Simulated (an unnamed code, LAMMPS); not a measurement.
# Relaxing amorphous 25SiO2-75TiO2 (mol %) (96 atoms), part 3 of 4

Wanted: the relaxed structure of amorphous 25SiO2-75TiO2 (mol %) (96 atoms) and its electronic structure.

unnamed code; Kohn-Sham DFT, PBE, PAW (set soft_2), plane waves.

The cell: 8 Si, 24 Ti and 64 O. The quench rate of 50 K/ps far exceeds what a furnace or splat quench reaches. The network of bonds at the start is that of the classical potential that made the cell. Only the Γ point is sampled in the main run, in a cell whose shortest periodic width is 11 Å.

So far. Step 4 (Cell and atoms relaxed): The relaxation changed the energy by -59.8 meV/atom, and atoms moved by 0.33 Å r.m.s., 1.1 Å at most.

## Step 6: Single point at the relaxed geometry

The electronic structure is read at the final geometry, in a run of its own.

input.yaml reads:

```yaml
crystal:
  lattice:
    - [10.87391, -0.28401, -0.24451]
    - [-0.28401, 11.38521, -0.08599]
    - [-0.24451, -0.08599, 10.87093]
  atoms:
    - { symbol: Si, position: [0.23189, 0.09864, 0.28315] }
    - { symbol: Si, position: [0.62261, 0.3692, 0.45596] }
    - { symbol: Si, position: [0.90065, 0.38746, 0.40677] }
    - { symbol: Si, position: [0.53976, 0.3925, 0.71035] }
    - { symbol: Si, position: [0.65984, 0.6486, 0.50397] }
    - { symbol: Si, position: [0.31519, 0.8639, 0.40978] }
    - { symbol: Si, position: [0.98487, 0.18633, 0.55949] }
    - { symbol: Si, position: [0.82427, 0.12041, 0.7619] }
    - { symbol: Ti, position: [0.95122, 0.61408, 0.61048] }
    - { symbol: Ti, position: [0.18286, 0.58322, 0.9126] }
    - { symbol: Ti, position: [0.42035, 0.00297, 0.0898] }
    - { symbol: Ti, position: [0.99069, 0.13033, 0.0262] }
    - { symbol: Ti, position: [0.06145, 0.41724, 0.15474] }
    - { symbol: Ti, position: [0.66818, 0.78466, 0.93267] }
    - { symbol: Ti, position: [0.8163, 0.8557, 0.64926] }
    - { symbol: Ti, position: [0.36623, 0.34643, 0.2615] }
    - { symbol: Ti, position: [0.61267, 0.95744, 0.39894] }
    - { symbol: Ti, position: [0.40897, 0.2464, 0.94661] }
    - { symbol: Ti, position: [0.47193, 0.55715, 0.08467] }
    - { symbol: Ti, position: [0.70696, 0.04716, 0.13929] }
    - { symbol: Ti, position: [0.69993, 0.37191, 0.10092] }
    - { symbol: Ti, position: [0.53623, 0.09431, 0.64423] }
    - { symbol: Ti, position: [0.79685, 0.51737, 0.85923] }
    - { symbol: Ti, position: [0.71567, 0.65015, 0.2179] }
    - { symbol: Ti, position: [0.50479, 0.78693, 0.71242] }
    - { symbol: Ti, position: [0.0261, 0.74498, 0.21396] }
    - { symbol: Ti, position: [0.25694, 0.58975, 0.31586] }
    - { symbol: Ti, position: [0.29056, 0.56005, 0.64629] }
    - { symbol: Ti, position: [0.233, 0.10166, 0.73214] }
    - { symbol: Ti, position: [0.16961, 0.87962, 0.95067] }
    - { symbol: Ti, position: [0.94346, 0.01326, 0.31148] }
    - { symbol: Ti, position: [0.16155, 0.79367, 0.67072] }
    - { symbol: O, position: [0.71075, 0.49311, 0.22022] }
    - { symbol: O, position: [0.49708, 0.94093, 0.68229] }
    - { symbol: O, position: [0.54605, 0.99437, 0.21102] }
    - { symbol: O, position: [0.75803, 0.99458, 0.29881] }
    - { symbol: O, position: [0.92461, 0.53974, 0.75353] }
    - { symbol: O, position: [0.94655, 0.07358, 0.46819] }
    - { symbol: O, position: [0.09651, 0.80103, 0.07939] }
    - { symbol: O, position: [0.57647, 0.3115, 0.58889] }
    - { symbol: O, position: [0.91851, 0.51683, 0.47493] }
    - { symbol: O, position: [0.98452, 0.79311, 0.64405] }
    - { symbol: O, position: [0.87338, 0.99032, 0.73014] }
    - { symbol: O, position: [0.33722, 0.70978, 0.69998] }
    - { symbol: O, position: [0.88593, 0.05778, 0.1368] }
    - { symbol: O, position: [0.29602, 0.07543, 0.15169] }
    - { symbol: O, position: [0.77005, 0.65642, 0.9287] }
    - { symbol: O, position: [0.72385, 0.90329, 0.52119] }
    - { symbol: O, position: [0.80986, 0.41168, 0.9872] }
    - { symbol: O, position: [0.0586, 0.27618, 0.07615] }
    - { symbol: O, position: [0.26996, 0.99134, 0.36906] }
    - { symbol: O, position: [0.55087, 0.70045, 0.5815] }
    - { symbol: O, position: [0.27545, 0.75534, 0.31278] }
    - { symbol: O, position: [0.4296, 0.47726, 0.67157] }
    - { symbol: O, position: [0.57783, 0.08723, 0.4823] }
    - { symbol: O, position: [0.20854, 0.49433, 0.7805] }
    - { symbol: O, position: [0.0882, 0.60531, 0.26392] }
    - { symbol: O, position: [0.00065, 0.86847, 0.32211] }
    - { symbol: O, position: [0.67053, 0.70621, 0.36679] }
    - { symbol: O, position: [0.37088, 0.3066, 0.10329] }
    - { symbol: O, position: [0.19864, 0.94057, 0.76889] }
    - { symbol: O, position: [0.14662, 0.73471, 0.85206] }
    - { symbol: O, position: [0.08416, 0.09878, 0.25816] }
    - { symbol: O, position: [0.23937, 0.84503, 0.53584] }
    - { symbol: O, position: [0.87977, 0.15829, 0.90025] }
    - { symbol: O, position: [0.69601, 0.82056, 0.76641] }
    - { symbol: O, position: [0.1231, 0.63216, 0.61243] }
    - { symbol: O, position: [0.67415, 0.12308, 0.7483] }
    - { symbol: O, position: [0.55591, 0.42719, 0.03036] }
    - { symbol: O, position: [0.66199, 0.46969, 0.76387] }
    - { symbol: O, position: [0.46591, 0.87209, 0.41884] }
    - { symbol: O, position: [0.11426, 0.16129, 0.63437] }
    - { symbol: O, position: [0.59184, 0.68311, 0.1007] }
    - { symbol: O, position: [0.6915, 0.21105, 0.12486] }
    - { symbol: O, position: [0.07646, 0.51688, 0.01871] }
    - { symbol: O, position: [0.26478, 0.19474, 0.87121] }
    - { symbol: O, position: [0.75991, 0.32867, 0.4226] }
    - { symbol: O, position: [0.33673, 0.58708, 0.99373] }
    [... 12 atom lines left out ...]
    - { symbol: O, position: [0.28391, 0.54663, 0.46833] }
    - { symbol: O, position: [0.20823, 0.42397, 0.2464] }
    - { symbol: O, position: [0.51295, 0.75084, 0.87877] }
    - { symbol: O, position: [0.40969, 0.53613, 0.2372] }
    - { symbol: O, position: [0.08763, 0.01905, 0.97091] }
    - { symbol: O, position: [0.37278, 0.12978, 0.65486] }
kpoints:
  mp_grid: { grid: [1, 1, 1] }
hamiltonian:
  xc: pbe
scf:
  occupations: { method: fermi_dirac, width: 0.025 }
output:
  forces: true
  stress: true
  populations: true
  dos:
    method: { smearing: { sigma: 0.08 } }
    de: 0.05
    projected: { site_lists: { O: [O], Si: [Si], Ti: [Ti] } }
  eigenvalues: true
  write_density: true
  write_potential: true
  volumetric_format: npy
```

The run is started by

```
$ dft run input.yaml --threads 4 --pin off --max-ram 8192MiB --backend cpu --events-out ev --progress --plain --runs-dir out
```

Numbers of over 12 decimals in the logs are rounded to 6 here.

The program printed:

```text
[...]
Crystal: 96 atoms, lattice volume = 1344.190 Å³
Basis set: ecut = 420 eV, 26227 PW (Γ), exchange–correlation on 150×160×150 points (8 copies of the dense FFT grid, shifted against one another)
Bands: 448, of which v1, the nominal top of the filled ones, is band 352 counted from 1 (351 counted from 0)
Symmetry: 1 space group operations
[...]
k-points: 1
[...]
SCF iter   1: F=—  HF=-101513.491237 eV  |F-HF|=—  |Δ(HF+E_count)|=         —  Δρ=4.11e-3  dr2=3.02e-1  ethr=1.77e-3  ⟨swp⟩=6.0  Hψ=1668  notcnv=0  defer=51
[...]
SCF iter  12: F=-101513.463603 eV  HF=-101513.463603 eV  |F-HF|=1.13e-8  |Δ(HF+E_count)|=   1.02e-7  Δρ=2.02e-6  dr2=6.54e-8  ethr=1.42e-11  ⟨swp⟩=14.0  Hψ=3045  notcnv=0
SCF 1 converged in 12 iterations: F = -101513.463603 eV  dr2 = 6.54e-8
[...]
SCF converged after 12 iterations
Free energy (F): -101513.463603 eV
[...]
Internal energy: -101513.463603 eV  (E = F + TS)
E sigma→0 (E₀):  -101513.463603 eV
Fermi energy:    5.391994 eV
[...]
--- Forces (eV/Å), atoms counted from 1 ---
  atom   1  Si    -0.00035696     0.00376193     0.00137048
  atom   2  Si    -0.00752392     0.00064076    -0.00567763
  atom   3  Si    -0.00231064     0.00338089     0.00959483
  atom   4  Si     0.00116457    -0.00701923     0.00009062
  atom   5  Si    -0.00823347     0.00010948     0.00672560
  atom   6  Si     0.00063888     0.00758635    -0.00626654
  atom   7  Si     0.00619151     0.00606749     0.00199219
  atom   8  Si    -0.00863578     0.00211001     0.00003319
  atom   9  Ti     0.00065308     0.00062271     0.00561043
  atom  10  Ti     0.00584453    -0.00833846     0.00189320
  atom  11  Ti     0.00465001    -0.00468010     0.00279287
  atom  12  Ti     0.00315293    -0.00291131     0.00582016
  atom  13  Ti    -0.00227786     0.00335436    -0.00506814
  atom  14  Ti     0.00533905    -0.00123278     0.00738039
[...]
atom  95  O     -0.00205269     0.00139690     0.00273373
  atom  96  O     -0.01055496    -0.00236328     0.00552433
  max |Σ_I F_I| component: 4.98e-5 eV/Å
--- Stress (GPa, compression-positive) ---
       -0.013688      -0.004453      -0.007901
       -0.004453      -0.008081      -0.001550
       -0.007901      -0.001550      -0.013116
  P = ⅓ Tr σ = -0.0116 GPa (-0.116 kbar)
--- Band table (eV) ---
[...]
--- Löwdin populations: 96 sites ---
  site symbol       q [e]
     0     Si      2.2912
     1     Si      2.2525
     2     Si      2.2815
[...]
95      O      6.5748
  spilling = 0.005384 (of n_electrons = 704.000000)
```

Run time: 32 s. Hardware: 4 threads of Arm Neoverse V1, shared host; peak memory 1.9 GiB; 2.1 min of CPU time.

Read from the output:

```
free energy                                      : -101513.4636 eV
free energy per atom                             : -1057.4319 eV/atom
SCF cycles                                       : 12
pressure                                         : -0.01163 GPa
r.m.s. force component                           : 0.00445 eV/Å
longest force                                    : 0.01859 eV/Å
Fermi energy                                     : 5.392 eV
gap (highest filled to lowest empty level) : 3.046 eV
spilling of the projection                       : 0.005384
```

Löwdin charges by element and coordination (they lack the spilled electrons, 0.039 e an atom on average):

```
element  coordination  atoms  mean charge (e)  spread   least    most
      O           all     64           -0.666  0.0666  -0.797  -0.538
      O             2     49           -0.661  0.0715  -0.797  -0.538
      O             3     15           -0.684  0.0426  -0.782  -0.636
     Si           all      8             1.72  0.0169    1.70    1.75
     Ti           all     24             1.36  0.0201    1.33    1.39
     Ti             4     10             1.35  0.0202    1.33    1.39
     Ti             5     13             1.37   0.017    1.33    1.39
     Ti             6      1             1.36       0    1.36    1.36
```

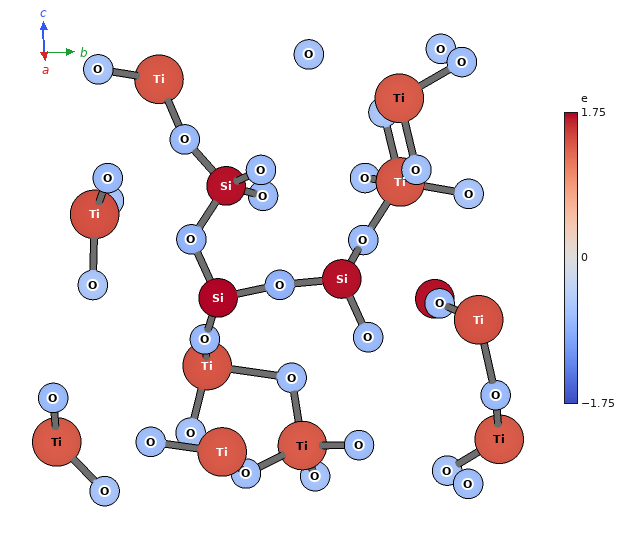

Atoms coloured by Löwdin charge. Drawn is a slice 4 Å thick, seen along the normal of the bc plane. Bonds to atoms that aren't drawn are left out.

Density of states as counts of states in windows of 1 eV (from the Fermi level), total and the larger projections:

```
from (eV)  to (eV)  total   O p  Ti d
      -10       -9    2.2   1.4   0.0
       -9       -8    6.7   4.5   0.2
       -8       -7    6.1   4.1   0.4
       -7       -6   13.2   9.6   1.1
       -6       -5   44.3  32.2   7.3
       -5       -4  104.1  76.5  22.4
       -4       -3   77.0  63.9   9.8
       -3       -2   93.3  83.6   6.9
       -2       -1   37.2  35.1   1.4
       -1        1    0.0   0.0   0.0
        1        2   25.6   2.1  22.5
        2        3   76.4  10.5  61.6
        3        4   61.2  12.2  43.4
```

Between -26 and -10 eV lie 128 more states.

The stored curve holds about 512 of the 704 electrons; the rest, give or take the few that broadening carries across the Fermi level, lie in deeper levels below its range.

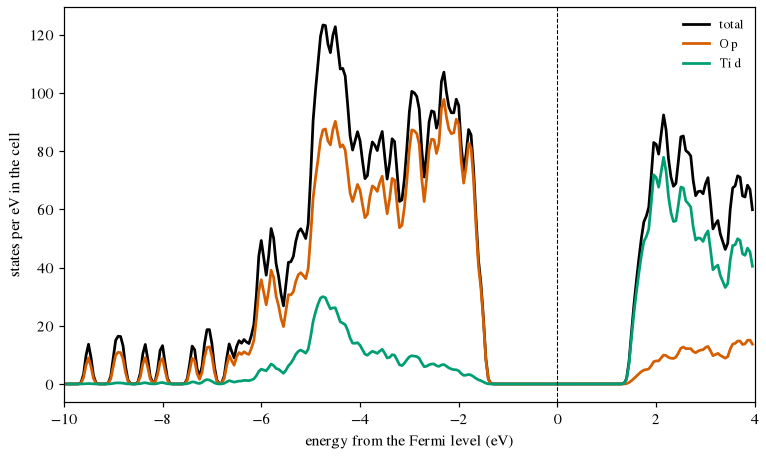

Total and projected density of states, with the broadening of the input.

The levels nearest the highest filled one (over half full), pooled over k-points and spins:

```
level less the highest filled one (eV)  occupation
                                -0.188           2
                                -0.156           2
                                -0.143           2
                                -0.104           2
                               -0.0255           2
                                     0           2
                                  3.05           0
                                  3.12           0
                                  3.17           0
                                  3.21           0
                                  3.26           0
                                  3.29           0
```

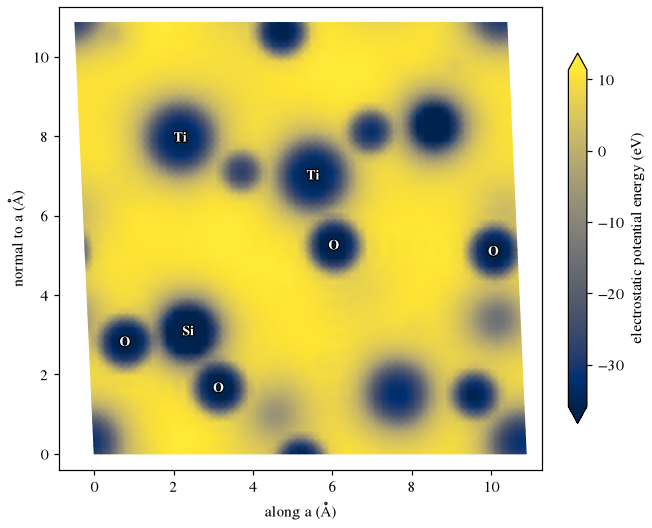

Electrostatic potential energy in the ac plane at fractional y = 0.087, with atoms of Si and Ti and O within 0.2 Å of it. With pseudopotentials it is smooth inside the atoms' cores, unlike the true potential.

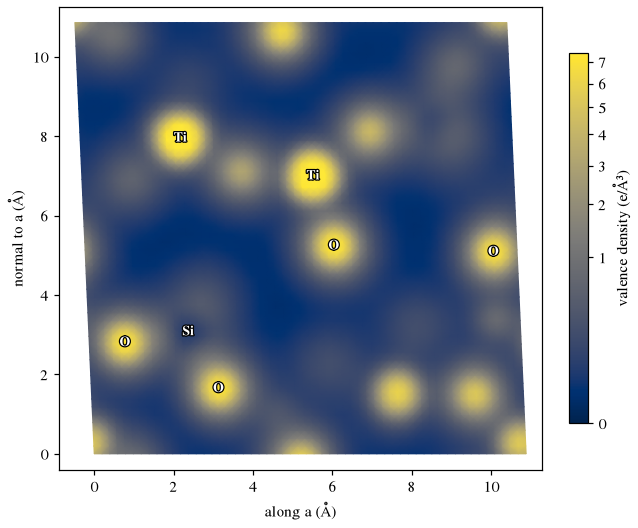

Valence density in the ac plane at fractional y = 0.087, with atoms of Si and Ti and O within 0.2 Å of it. It is the smooth field of the valence electrons, not physical close to the nuclei. The colour scale is stretched toward low values.

Mean Löwdin charges: O -0.67, Si +1.72, Ti +1.36 e (they miss 0.54 % of the electrons, so they add up to more than the cell's charge). The largest share in the top eV of filled states is O p (94 % of the projected weight), and in the lowest eV of empty states Ti d (87 % of the projected weight).

Local excerpt of 13 atoms (numbers count through the whole input) about O61, which has 3 bonded neighbours where the commonest count for O is 2; x, y, z are measured from there.

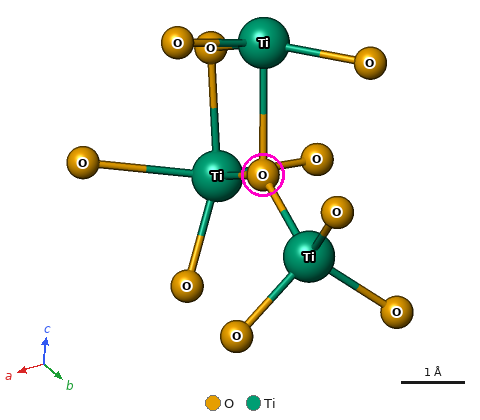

The atoms of the table, within 3.2 Å (arrows a, b, c point along x, y, z); some may hide others; the central atom is ringed.

```csv
atom,x,y,z,distance (Å),bonds,Löwdin charge (e)
O61,0.00,0.00,0.00,0.00,3,-0.72
Ti29,0.34,1.83,-0.42,1.91,4,1.39
Ti32,-0.34,-1.65,-1.05,1.99,6,1.36
Ti30,-0.34,-0.70,1.99,2.14,5,1.35
O62,-0.53,-2.34,0.93,2.57,3,-0.69
O95,-1.28,0.91,2.22,2.72,2,-0.62
O64,0.53,-1.08,-2.54,2.81,2,-0.67
O83,1.38,-0.68,2.53,2.96,2,-0.59
O42,-2.26,-1.61,-1.29,3.06,3,-0.69
O72,-0.95,2.55,-1.46,3.09,2,-0.69
O96,1.87,2.11,-1.30,3.11,2,-0.57
O76,0.62,2.87,1.07,3.12,2,-0.58
O44,1.59,-2.66,-0.76,3.19,3,-0.64
```

The column of bonds counts only the pairs O-Ti within 2.64 Å, O-Si within 2.08 Å; other neighbours, such as metal atoms beside each other in a compound, aren't counted, and periodic images can show an atom twice.

## Step 7: K-mesh 2×2×2

Large cells are often run on few k-points; this run checks whether the reference had enough.

input.yaml: that of step 6 with these lines changed.

```diff
@@ -8,3 +8,3 @@
 kpoints:
-  mp_grid: { grid: [1, 1, 1] }
+  mp_grid: { grid: [2, 2, 2] }
 hamiltonian:
@@ -22,4 +22 @@
   eigenvalues: true
-  write_density: true
-  write_potential: true
-  volumetric_format: npy
```

The program printed:

```text
[...]
Crystal: 96 atoms, lattice volume = 1344.190 Å³
Basis set: ecut = 420 eV, 26227 PW (Γ), exchange–correlation on 150×160×150 points (8 copies of the dense FFT grid, shifted against one another)
Bands: 448, of which v1, the nominal top of the filled ones, is band 352 counted from 1 (351 counted from 0)
Symmetry: 1 space group operations
[...]
k-points: 8
[...]
SCF iter   1: F=—  HF=-101513.515470 eV  |F-HF|=—  |Δ(HF+E_count)|=         —  Δρ=4.10e-3  dr2=3.02e-1  ethr=1.77e-3  ⟨swp⟩=6.0  Hψ=13525  notcnv=0  defer=393
[...]
SCF iter  11: F=—  HF=-101513.487870 eV  |F-HF|=—  |Δ(HF+E_count)|=   2.36e-7  Δρ=3.29e-6  dr2=1.79e-7  ethr=1.52e-10  ⟨swp⟩=2.0  Hψ=4580  notcnv=0  defer=700
SCF iter  12: F=-101513.487870 eV  HF=-101513.487870 eV  |F-HF|=1.07e-8  |Δ(HF+E_count)|=   1.03e-7  Δρ=2.02e-6  dr2=6.56e-8  ethr=1.42e-11  ⟨swp⟩=9.9  Hψ=14770  notcnv=0
SCF 1 converged in 12 iterations: F = -101513.487870 eV  dr2 = 6.56e-8
[...]
SCF converged after 12 iterations
Free energy (F): -101513.487870 eV
[...]
Internal energy: -101513.487870 eV  (E = F + TS)
E sigma→0 (E₀):  -101513.487870 eV
Fermi energy:    5.381449 eV
[...]
Σ components = -101513.487870   (vs F -101513.487870, Δ=0.00e0)
--- Forces (eV/Å), atoms counted from 1 ---
  atom   1  Si     0.00109016     0.01049461     0.00847107
  atom   2  Si    -0.00464606     0.00134095    -0.00645166
  atom   3  Si     0.00171942     0.00662235     0.00940042
  atom   4  Si     0.00116436    -0.00833362     0.00506110
[...]
atom  96  O     -0.01007634    -0.00420193     0.01703261
  max |Σ_I F_I| component: 4.42e-5 eV/Å
--- Stress (GPa, compression-positive) ---
        0.000166      -0.001282      -0.004027
       -0.001283      -0.002515       0.001932
       -0.004026       0.001932      -0.030468
  P = ⅓ Tr σ = -0.0109 GPa (-0.109 kbar)
--- Band table (eV; the first three rows and the last of 8) ---
[...]
--- Löwdin populations: 96 sites ---
  site symbol       q [e]
     0     Si      2.2899
     1     Si      2.2520
     2     Si      2.2810
[...]
95      O      6.5748
  spilling = 0.005386 (of n_electrons = 704.000000)
```

Run time: 5.4 min. Hardware: 4 threads; peak memory 6.4 GiB.

The program notes that it cut back its work space to fit the memory limit.

Geometry and reference: those of the single point at the relaxed geometry.

Forces differ from those of the single point at the relaxed geometry by 7.1 meV/Å r.m.s.; the energy by -0.25 meV/atom. It took 5.4 min and 12 cycles; the reference's time can't be set against it, since the two runs asked for unlike analyses.

(Continued in part 4 of 4.)

[Logs are printed without paths, hosts, clocks, repeated set-up lines and the standing remarks that a program may print on its own settings, such as how far it seeks lower states.]

[Hosts, paths, dates, database ids (printed as entryN), source tags and the programs' standing remarks are cut or masked in the printed files.]
